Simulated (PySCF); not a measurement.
## Run report: C$_{6}$H$_{8}$OSi, NMR shielding calculation

- system: C$_{6}$H$_{8}$OSi
- method: GIAO PBE/IGLO-II NMR shielding, non-relativistic, gas phase (PySCF 2.14.0)

The geometry comes from this level: GFN2-xTB. It belongs to a series of runs on one base structure; here: PBE/IGLO-II; conv 1e-06. Figures and captions count atoms from 1; the log counts them from 0 in places.

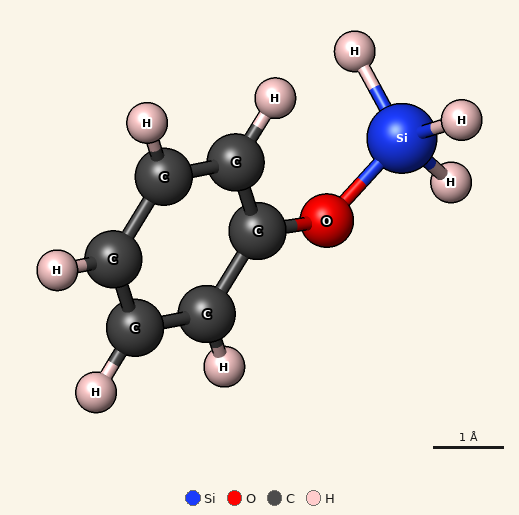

Fig. 1: The structure (ball-and-stick view, seen at a tilt).

Input:
```
{"job": {"kind": "nmr", "xc": "PBE", "basis": "IGLO-II", "pop": true, "scf": {"conv": 1e-06}}, "charge": 0, "multiplicity": 1}
Si     2.952631    -0.073337    -0.001555
O      1.509352    -0.797879    -0.182485
C      0.229881    -0.382270    -0.090341
C     -0.778785    -1.317898    -0.305498
C     -2.104606    -0.937774    -0.221468
C     -2.439606     0.372985     0.074808
C     -1.437514     1.303887     0.287545
C     -0.107928     0.932058     0.207287
H      3.125769     1.009409    -0.972968
H      3.812966    -1.215842    -0.258962
H      3.100714     0.474104     1.349171
H     -0.503477    -2.335482    -0.536639
H     -2.880601    -1.669988    -0.388516
H     -3.476227     0.666736     0.139692
H     -1.690407     2.328717     0.516553
H      0.680238     1.651520     0.371961
```

The first line tells a small driver script what to run in PySCF; the rest is the geometry in Å.

Run as:
```bash
OMP_NUM_THREADS=1 python <driver script> task.json out
```

Log:
```
final grid: 133360 points
cycle   1  E = -597.5746497082  dE =  1.126e+00  |g| = 8.515e-01  |ddm| = 3.563e+00
cycle   2  E = -597.2019751363  dE =  3.727e-01  |g| = 1.607e+00  |ddm| = 2.130e+00
cycle   3  E = -597.6986280531  dE = -4.967e-01  |g| = 2.851e-01  |ddm| = 1.723e+00
cycle   4  E = -597.7123171806  dE = -1.369e-02  |g| = 1.246e-01  |ddm| = 2.909e-01
cycle   5  E = -597.7155730237  dE = -3.256e-03  |g| = 5.373e-02  |ddm| = 1.333e-01
cycle   6  E = -597.7163257128  dE = -7.527e-04  |g| = 1.776e-02  |ddm| = 5.567e-02
cycle   7  E = -597.7164088281  dE = -8.312e-05  |g| = 4.443e-03  |ddm| = 1.576e-02
cycle   8  E = -597.7164136511  dE = -4.823e-06  |g| = 1.028e-03  |ddm| = 3.626e-03
cycle   9  E = -597.7164138194  dE = -1.683e-07  |g| = 5.290e-04  |ddm| = 1.111e-03
converged SCF energy = -597.7164138194

GIAO shielding tensors (ppm)
atom      isotropic    diamagn.    paramagn.     s11        s22        s33       span
  0 Si     383.187     882.547    -499.360    340.506    349.391    459.664    119.158
  1 O      228.018     392.338    -164.320    147.168    237.168    299.718    152.549
  2 C       25.408     255.917    -230.509    -61.437     25.767    111.895    173.332
  3 C       62.225     256.016    -193.791    -24.340     51.202    159.812    184.152
  4 C       52.591     251.973    -199.382    -53.163     40.157    170.779    223.942
  5 C       61.198     253.255    -192.057    -42.078     50.117    175.556    217.634
  6 C       53.500     252.680    -199.180    -51.315     40.848    170.968    222.283
  7 C       68.596     258.941    -190.345    -17.004     59.058    163.734    180.738
  8 H       26.187      30.188      -4.002     23.310     24.421     30.830      7.520
  9 H       26.417      29.275      -2.857     22.564     25.339     31.350      8.786
 10 H       26.191      30.195      -4.005     23.329     24.417     30.826      7.498
 11 H       25.013      32.176      -7.163     21.824     24.536     28.680      6.856
 12 H       24.639      29.700      -5.060     21.653     24.909     27.356      5.703
 13 H       24.975      29.402      -4.427     22.157     25.394     27.374      5.218
 14 H       24.651      30.835      -6.184     21.550     24.799     27.605      6.056
 15 H       25.329      34.672      -9.343     21.776     24.843     29.368      7.592
```

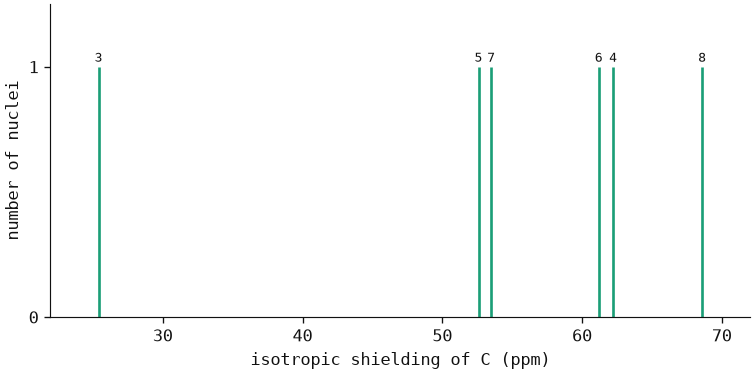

Fig. 2: Isotropic shieldings of the carbon nuclei in this fixed geometry, labelled by atom number; shielding grows to the right, so chemical shift grows to the left. The least shielded is C3 (25.4 ppm), the most shielded C8 (68.6 ppm).

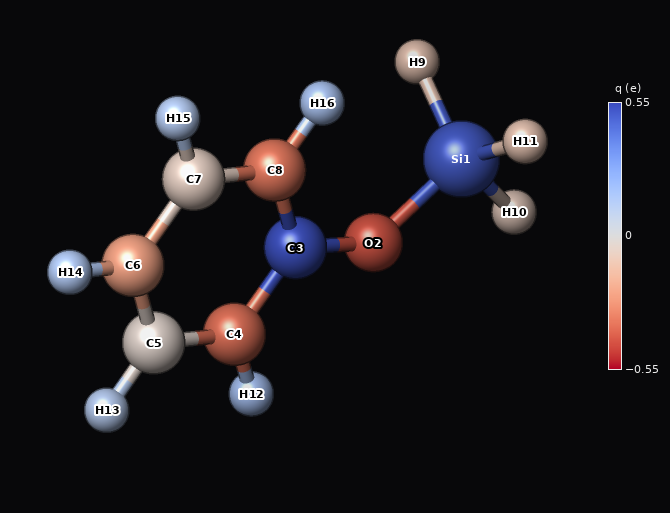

Fig. 3: ESP-fitted charges, as the colour of each atom (ball-and-stick view, seen at a tilt; atoms are numbered from 1 in the order of the input). By element: Si +0.50, O −0.43, C −0.36 to +0.53 and H −0.10 to +0.17 e.

Results in brief:

| quantity | value |
| --- | --- |
| outcome | converged |
| total energy | −597.716414 hartree |
| HOMO | −5.65 eV |
| LUMO | −1.12 eV |
| dipole moment | 0.62 D |
| isotropic shielding, Si | 383.2 ppm |
| isotropic shielding, O | 228.0 ppm |
| isotropic shielding, C | 25.4 to 68.6 ppm |
| isotropic shielding, H | 24.6 to 26.4 ppm |
| hardware | 1 CPU thread, shared host |
| wall time | 43 s |
| peak memory | 0.82 GiB |

Remarks:

Settings chosen away from the usual ones: PBE/IGLO-II; conv 1e-06.

Hardware: one thread of Intel Xeon Platinum 8488C. The machine was shared with other jobs.
